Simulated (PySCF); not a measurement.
# C7H7FO: a tour of settings

Which settings matter for C7H7FO (`FCC1=C[C@@H]2C=C[C@H]1O2`), and how do bad ones show?

The runs use PySCF 2.14.0, with density-fitted response routines of our own; the level of theory stands in each step. All values are computed, except where a source is named. Atoms count from 0, in the outputs and in this text.

## 1. The molecule as given

16 atoms, charge 0, multiplicity 1; geometry from: GFN2-xTB.

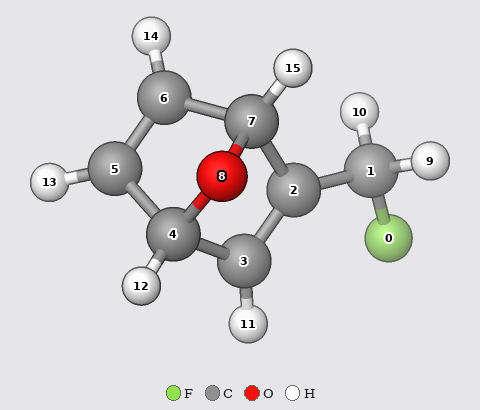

The starting geometry (fluorine green, carbon grey, oxygen red, hydrogen white), atoms numbered.

## 2. Ultraviolet spectrum: B97-2/def2-SVPD

Job settings and geometry (Å):

```
{"job": {"kind": "uv", "xc": "B97-2", "basis": "def2-SVPD", "nstates": 25, "ntriplets": 5, "tda": false, "scf": {"conv": 1e-07}}, "charge": 0, "multiplicity": 1}
F      2.671626    -0.947782    -1.168250
C      2.194637    -0.165892    -0.147082
C      0.735365    -0.345177     0.038019
C     -0.144297    -1.167620    -0.516119
C     -1.489190    -0.770625     0.102099
C     -1.811574     0.602507    -0.497455
C     -0.936559     1.425353     0.056482
C     -0.102455     0.536430     0.985210
O     -1.078834    -0.397786     1.412170
H      2.747614    -0.450436     0.757783
H      2.429040     0.875366    -0.404804
H     -0.009008    -1.931556    -1.252880
H     -2.276347    -1.515833     0.113540
H     -2.577694     0.778428    -1.223985
H     -0.771995     2.474132    -0.081415
H      0.412072     1.009435     1.815276
```

With the program's defaults for keys left out, this is: TDDFT B97-2/def2-SVPD, vertical, gas phase, core orbitals frozen in the response.

Run with:

```sh
> OMP_NUM_THREADS=1 python probes_run.py task.json out
```

One launch serves the whole session: the jobs run in the order shown.

Output:

```text
final grid: 138872 points
cycle   1  E = -445.3648237022  dE =  1.566e+00  |g| = 7.178e-01  |ddm| = 7.955e+00
cycle   2  E = -445.2334190874  dE =  1.314e-01  |g| = 1.115e+00  |ddm| = 3.172e+00
cycle   3  E = -445.4640823055  dE = -2.307e-01  |g| = 1.224e-01  |ddm| = 1.914e+00
cycle   4  E = -445.4666055444  dE = -2.523e-03  |g| = 6.411e-02  |ddm| = 3.759e-01
cycle   5  E = -445.4674986617  dE = -8.931e-04  |g| = 2.414e-02  |ddm| = 1.800e-01
cycle   6  E = -445.4676385292  dE = -1.399e-04  |g| = 6.407e-03  |ddm| = 6.472e-02
cycle   7  E = -445.4676478442  dE = -9.315e-06  |g| = 1.518e-03  |ddm| = 1.883e-02
cycle   8  E = -445.4676482842  dE = -4.400e-07  |g| = 2.310e-04  |ddm| = 2.429e-03
cycle   9  E = -445.4676482944  dE = -1.023e-08  |g| = 9.069e-05  |ddm| = 9.741e-04
converged SCF energy = -445.4676482944

Static polarisability (au): isotropic 75.656, principal 62.669 75.370 88.930

Singlet excitations
state   eV       nm        f      main configurations
  1   4.5587    272.0   0.00156   H->L 0.98
  2   5.4047    229.4   0.00033   H-1->L 0.83, H-2->L 0.16
  3   5.7921    214.1   0.00633   H-2->L 0.62, H->L+2 0.21, H-1->L 0.11
  4   6.1690    201.0   0.00622   H->L+1 0.85, H->L+2 0.13
  5   6.5546    189.2   0.11905   H->L+2 0.50, H-2->L 0.13, H-1->L+2 0.09
  6   6.6547    186.3   0.00711   H->L+3 0.90
  7   6.7263    184.3   0.00466   H->L+4 0.94
  8   7.0910    174.8   0.01182   H->L+5 0.94
  9   7.2798    170.3   0.01609   H-3->L 0.84, H->L+6 0.11
 10   7.3728    168.2   0.01557   H->L+6 0.78, H-3->L 0.11
 11   7.4869    165.6   0.02548   H-1->L+2 0.59, H->L+7 0.20
 12   7.5106    165.1   0.00178   H-2->L+2 0.66, H-2->L+1 0.18, H->L+7 0.09
 13   7.5901    163.3   0.00604   H-1->L+1 0.71, H-1->L+2 0.12
 14   7.6251    162.6   0.03854   H->L+7 0.34, H-2->L+2 0.18, H-2->L+1 0.16
 15   7.6703    161.6   0.02490   H-2->L+1 0.57, H->L+7 0.23
 16   7.9027    156.9   0.00241   H->L+8 0.84
 17   7.9648    155.7   0.05298   H-4->L 0.67, H-5->L 0.12
 18   8.0053    154.9   0.00510   H->L+9 0.77
 19   8.0826    153.4   0.00164   H-1->L+3 0.69, H-1->L+4 0.09, H->L+8 0.09
 20   8.1174    152.7   0.01609   H-5->L 0.67, H-4->L 0.14
 21   8.1345    152.4   0.00075   H-2->L+3 0.63, H-1->L+4 0.18
 22   8.1815    151.5   0.00980   H-1->L+4 0.64, H-2->L+3 0.16
 23   8.2419    150.4   0.03740   H-2->L+4 0.75, H-2->L+3 0.09
 24   8.3799    148.0   0.00577   H->L+10 0.65, H-2->L+5 0.11
 25   8.5567    144.9   0.00996   H-1->L+5 0.86

Triplet excitations (Tamm-Dancoff, eV): 3.2324 4.2682 5.1979 5.6700 6.1686
```

Wall time 66 s (1 thread, shared host).

Frontier orbitals and where they lie:

```
orbital     eV                      atoms
 HOMO−3  -9.39  F0 17 %, C4 13 %, C7 12 %
 HOMO−2  -7.76  O8 21 %, C5 16 %, C6 16 %
 HOMO−1  -7.71    O8 46 %, C3 9 %, C5 9 %
   HOMO  -6.31  C3 22 %, C2 20 %, C6 17 %
   LUMO  -0.92  C5 19 %, C6 19 %, C3 15 %
 LUMO+1   0.74  C1 17 %, H10 13 %, C6 9 %
 LUMO+2   0.79  C3 19 %, C6 15 %, C2 14 %
```

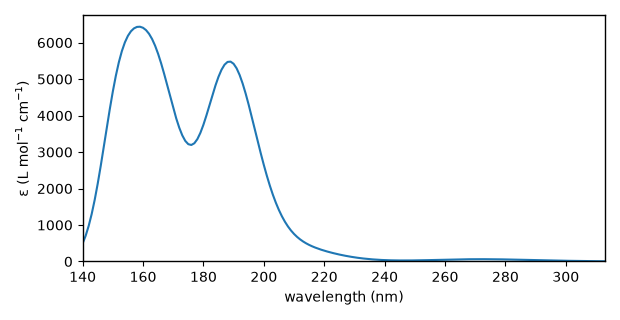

Absorption spectrum: each of the 25 states is a Gaussian band of 0.4 eV half-width at 1/e. Beyond the last state computed it falls off for lack of states.

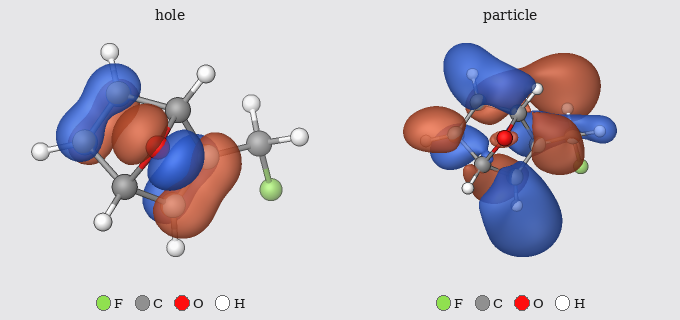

Leading natural transition orbitals of singlet state 5: the electron leaves the hole (left) for the particle orbital (right).

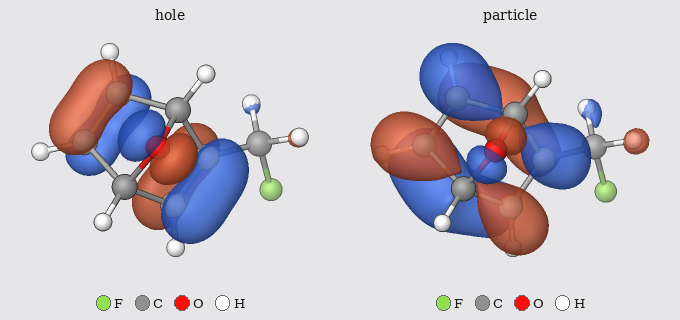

Leading natural transition orbitals of singlet state 1: the electron leaves the hole (left) for the particle orbital (right).

Further results of this job:

```
           property  computed
  dipole moment (D)      1.52
polarisability (Å³)     11.21
 HOMO–LUMO gap (eV)      5.40
      −ε(HOMO) (eV)      6.31
```

Orbitals, density, ELF and potential are computed afterwards from the orbital file.

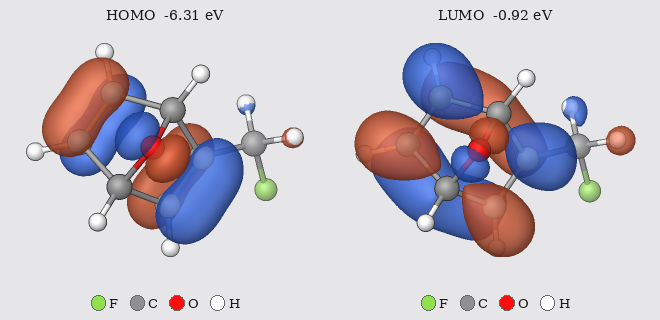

B97-2/def2-SVPD orbitals near the gap, drawn at the value that encloses 70 % of each; the two colours are the two signs.

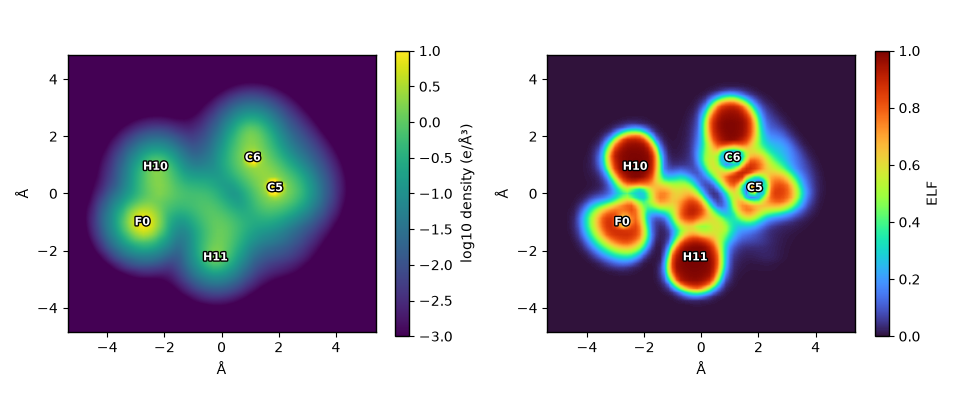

Density (left) and ELF (right) in a plane through or near 5 of the atoms.

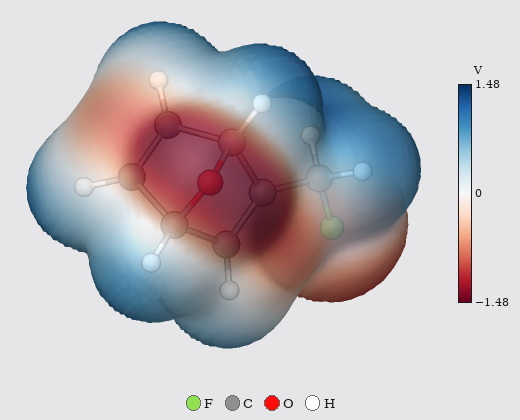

The potential that a unit positive charge feels on the 0.002 e/bohr³ surface, from -1.48 V near O8 to 1.23 V near H15.

## 3. NMR shieldings: OLYP/pcSseg-1

Same as in step 2 but for these lines:

```diff
@@ -1,2 +1,2 @@
-{"job": {"kind": "uv", "xc": "B97-2", "basis": "def2-SVPD", "nstates": 25, "ntriplets": 5, "tda": false, "scf": {"conv": 1e-07}}, "charge": 0, "multiplicity": 1}
+{"job": {"kind": "nmr", "xc": "OLYP", "basis": "pcSseg-1", "pop": true, "scf": {"conv": 0.01, "max_cycle": 65}}, "charge": 0, "multiplicity": 1}
 F      2.671626    -0.947782    -1.168250
```

With the program's defaults for keys left out, this is: GIAO OLYP/pcSseg-1 NMR shielding, non-relativistic, gas phase.

Output:

```text
final grid: 138872 points
cycle   1  E = -445.5870602887  dE =  1.390e+00  |g| = 8.269e-01  |ddm| = 3.868e+00
cycle   2  E = -445.2864828410  dE =  3.006e-01  |g| = 1.510e+00  |ddm| = 2.709e+00
cycle   3  E = -445.7053613301  dE = -4.189e-01  |g| = 2.523e-01  |ddm| = 2.073e+00
cycle   4  E = -445.7173824242  dE = -1.202e-02  |g| = 1.209e-01  |ddm| = 3.554e-01
cycle   5  E = -445.7201822319  dE = -2.800e-03  |g| = 6.221e-02  |ddm| = 1.522e-01
converged SCF energy = -445.7201822319

GIAO shielding tensors (ppm)
atom      isotropic    diamagn.    paramagn.     s11        s22        s33       span
  0 F      409.460     469.201     -59.741    391.315    399.962    437.103     45.789
  1 C       96.635     237.953    -141.318     61.759     75.318    152.828     91.069
  2 C       20.988     259.707    -238.719    -90.954     26.645    127.274    218.228
  3 C       44.438     244.692    -200.254    -65.220     53.001    145.535    210.755
  4 C       93.329     248.270    -154.941     71.658     83.129    125.201     53.544
  5 C       32.952     250.369    -217.417    -91.553     45.954    144.454    236.006
  6 C       38.202     249.037    -210.834    -87.234     49.282    152.560    239.794
  7 C      101.483     243.394    -141.911     77.815     88.950    137.684     59.869
  8 O       95.771     398.175    -302.404     50.883    108.390    128.041     77.157
  9 H       25.727      26.158      -0.431     21.563     26.245     29.373      7.810
 10 H       26.450      27.174      -0.724     22.092     27.241     30.017      7.925
 11 H       24.992      32.905      -7.912     21.412     25.173     28.392      6.980
 12 H       26.212      31.395      -5.183     23.691     24.688     30.257      6.566
 13 H       24.529      31.188      -6.660     21.107     25.806     26.673      5.566
 14 H       24.388      31.174      -6.786     21.036     25.376     26.751      5.715
 15 H       27.194      31.784      -4.590     25.067     26.457     30.060      4.993
```

Wall time 25 s (1 thread, shared host).

A normal end doesn't make this result sound: the SCF threshold of 0.01 Eh is far too loose.

## 4. NMR shieldings: M06-2X/pcSseg-1

Same as in step 3 but for these lines:

```diff
@@ -1,2 +1,2 @@
-{"job": {"kind": "nmr", "xc": "OLYP", "basis": "pcSseg-1", "pop": true, "scf": {"conv": 0.01, "max_cycle": 65}}, "charge": 0, "multiplicity": 1}
+{"job": {"kind": "nmr", "xc": "M06-2X", "basis": "pcSseg-1", "pop": false, "scf": {"guess": "1e", "aux": "def2-universal-jfit", "max_cycle": 80}}, "charge": 0, "multiplicity": 1}
 F      2.671626    -0.947782    -1.168250
```

Level: M06-2X/pcSseg-1.

Output:

```text
NotImplementedError: meta-GGA GIAO
```

Run time: 24 s. Hardware: 1 thread, shared host.

Diagnosis: This response code has no terms for the kinetic-energy density, so it refuses meta-GGA functionals here. The remedy is to take a GGA or a hybrid, or another code.

## 5. Shielding tensors: BHandHLYP/pcSseg-0 in water

Same as in step 4 but for these lines:

```diff
@@ -1,2 +1,2 @@
-{"job": {"kind": "nmr", "xc": "M06-2X", "basis": "pcSseg-1", "pop": false, "scf": {"guess": "1e", "aux": "def2-universal-jfit", "max_cycle": 80}}, "charge": 0, "multiplicity": 1}
+{"job": {"kind": "nmr", "xc": "BHandHLYP", "basis": "pcSseg-0", "solvent": "water", "pop": true}, "charge": 0, "multiplicity": 1}
 F      2.671626    -0.947782    -1.168250
```

With the program's defaults for keys left out, this is: GIAO BHandHLYP/pcSseg-0 NMR shielding, non-relativistic, IEF-PCM water.

Output:

```text
coarse grid: 14120 points
cycle   1  E = -444.5811075483  dE =  2.023e+00  |g| = 6.813e-01  |ddm| = 4.443e+00
cycle   2  E = -444.5924787110  dE = -1.137e-02  |g| = 7.198e-01  |ddm| = 1.469e+00
cycle   3  E = -444.6809616929  dE = -8.848e-02  |g| = 4.300e-02  |ddm| = 6.482e-01
cycle   4  E = -444.6812637538  dE = -3.021e-04  |g| = 3.281e-02  |ddm| = 9.371e-02
cycle   5  E = -444.6815094337  dE = -2.457e-04  |g| = 4.687e-03  |ddm| = 3.886e-02
cycle   6  E = -444.6815142981  dE = -4.864e-06  |g| = 2.215e-03  |ddm| = 7.571e-03
final grid: 138872 points
cycle   7  E = -444.6324587234  dE = -8.400e-06  |g| = 3.154e-03  |ddm| = 2.029e-02
cycle   8  E = -444.6324584804  dE =  2.430e-07  |g| = 3.383e-03  |ddm| = 7.865e-03
cycle   9  E = -444.6324611779  dE = -2.698e-06  |g| = 3.910e-04  |ddm| = 4.075e-03
cycle  10  E = -444.6324612141  dE = -3.616e-08  |g| = 6.699e-05  |ddm| = 4.955e-04
cycle  11  E = -444.6324612155  dE = -1.423e-09  |g| = 2.968e-05  |ddm| = 1.523e-04
cycle  12  E = -444.6324612157  dE = -2.110e-10  |g| = 5.272e-06  |ddm| = 3.569e-05
converged SCF energy = -444.6324612157

GIAO shielding tensors (ppm)
atom      isotropic    diamagn.    paramagn.     s11        s22        s33       span
  0 F      468.844     469.208      -0.364    424.680    465.417    516.434     91.754
  1 C      108.215     235.099    -126.884     73.484     87.342    163.819     90.336
  2 C       17.679     265.288    -247.610   -117.043     30.034    140.045    257.088
  3 C       39.003     250.042    -211.039    -93.744     50.786    159.968    253.711
  4 C      108.911     263.236    -154.325     82.820     97.380    146.534     63.714
  5 C       27.771     256.974    -229.202   -120.328     41.667    161.976    282.304
  6 C       31.316     254.387    -223.071   -114.430     44.916    163.462    277.892
  7 C      109.302     254.382    -145.080     83.625     98.256    146.025     62.400
  8 O      144.936     406.956    -262.020    126.052    140.507    168.251     42.199
  9 H       27.189      25.636       1.553     22.461     28.174     30.934      8.473
 10 H       27.742      25.594       2.148     22.815     29.162     31.251      8.436
 11 H       26.064      29.907      -3.842     23.628     25.634     28.931      5.303
 12 H       28.028      33.309      -5.280     25.298     25.766     33.021      7.724
 13 H       25.689      29.604      -3.915     23.389     26.476     27.202      3.813
 14 H       25.694      28.620      -2.926     23.379     26.642     27.063      3.683
 15 H       28.401      31.647      -3.246     25.452     27.215     32.535      7.083
```

Run time: 8.6 s. Hardware: 1 thread, shared host.

No reference compound was run at this level, so shieldings alone are listed.

```
atoms                                 environment  σ (ppm)
   C2             fully substituted alkene carbon     17.7
   C5                                   alkene CH     27.8
   C6                                   alkene CH     31.3
   C3                                   alkene CH     39.0
   C1                 allylic sp3 CH2 bonded to F    108.2
   C4                  allylic sp3 CH bonded to O    108.9
   C7                  allylic sp3 CH bonded to O    109.3
  H13                    hydrogen on an alkene CH    25.69
  H14                    hydrogen on an alkene CH    25.69
  H11                    hydrogen on an alkene CH    26.06
   H9  hydrogen on an allylic sp3 CH2 bonded to F    27.19
  H10  hydrogen on an allylic sp3 CH2 bonded to F    27.74
  H12   hydrogen on an allylic sp3 CH bonded to O    28.03
  H15   hydrogen on an allylic sp3 CH bonded to O    28.40
   F0                   fluorine on an sp3 carbon    468.8
   O8                                ether oxygen    144.9
```

The run also stored atomic charges by several schemes (e):

```
atoms  Mulliken    IAO  Hirshfeld  ESP fit
   F0     -0.45  -0.33      -0.16    -0.32
   C1      0.10   0.03       0.05     0.16
   C2     -0.11  -0.03      -0.02     0.03
   C3     -0.05  -0.18      -0.08    -0.36
   C4     -0.26   0.04       0.06     0.32
   C5     -0.09  -0.16      -0.06    -0.22
   C6     -0.08  -0.17      -0.06    -0.26
   C7     -0.21   0.04       0.06     0.26
   O8     -0.68  -0.42      -0.21    -0.58
```

ESP fit charges:

F0 -0.32; C1 0.16; C2 0.03; C3 -0.36; C4 0.32; C5 -0.22; C6 -0.26; C7 0.26; O8 -0.58; H9 0.08; H10 0.10; H11 0.21; H12 0.11; H13 0.18; H14 0.18; H15 0.11

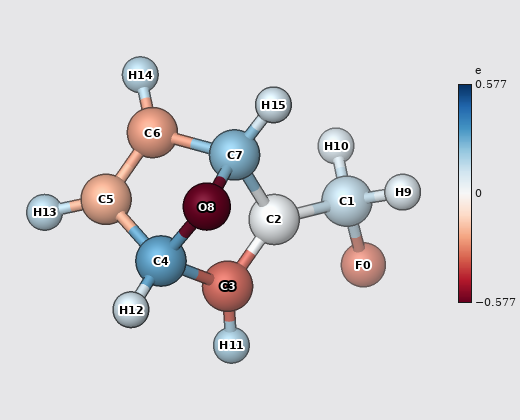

ESP fit charges, as colours on the atoms.

Mayer bond orders: F0–C1 0.73, C1–C2 0.94, C2–C3 1.97, C3–C4 0.94, C4–C5 0.93, C5–C6 1.99, C6–C7 0.94, C7–O8 0.77, C7–C2 0.91, O8–C4 0.75.

Ring of atoms C2, C3, C4, C7, O8: NICS(0) -3.5, NICS(1) -3.5, NICS(1)zz -6.0 ppm (means of both faces).

Ring of atoms C4, C5, C6, C7, O8: NICS(0) -3.5, NICS(1) -4.0, NICS(1)zz -8.2 ppm (means of both faces).

[end of part 1 of 2]
